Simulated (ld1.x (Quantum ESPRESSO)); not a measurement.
- Element: lawrencium
- Generator: ld1.x (Quantum ESPRESSO) 7.5
- Type: norm-conserving Troullier–Martins (Kleinman–Bylander form)
- Functional: PBE
- Relativity: scalar-relativistic
- Frozen core: [Rn]
- Valence charge: 17
- Reference configuration: 5f14 6d0 7s2 7p0 (charge +1)
- Partial waves: 7p (bound, empty): rc 3.30 bohr; 6d (bound, empty): rc 3.45 bohr; 5f (bound): rc 0.80 bohr; 7s (bound): rc 2.60 bohr
- Local potential: the s channel
- Core correction: a·sin(br)/r model core inside 0.80 bohr

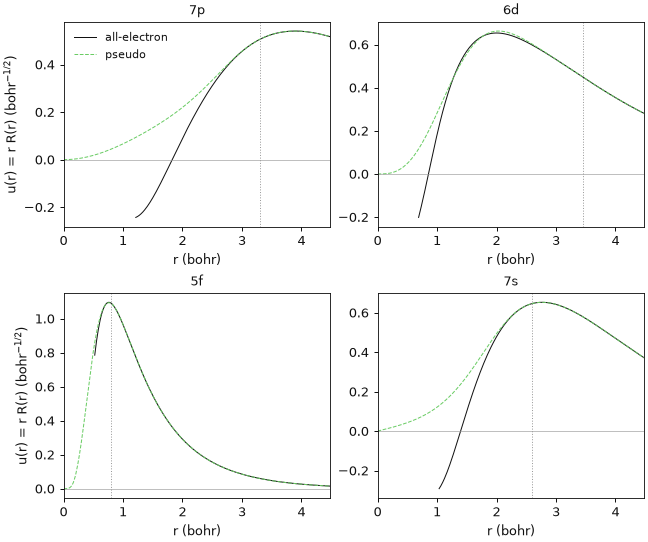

Pseudo-waves (dashed) against the all-electron radial functions (solid). Dotted lines mark the matching radii. The all-electron curves start outside the innermost oscillations, which aren't drawn.

Pseudo-waves: 7p has no node; 6d has no node; 5f has no node; 7s has no node.

- Cutoffs needed: over 300 Ry and over 300 Ry (the cutoffs, on a coarse ladder, from which the occupation-weighted sum of valence levels, in a spherical-Bessel basis at the reference potential, stays within 10 and 1 mRy of its value at 400 Ry)
- Ghost test: no ghost state below the valence levels in the p, d, f, s channels (spherical-Bessel basis up to 400 Ry, 20 bohr box)
- Configuration tests: 2 of 7 tests not solved

Time and hardware: the calculation behind this took 2 s on one thread (processor not recorded).
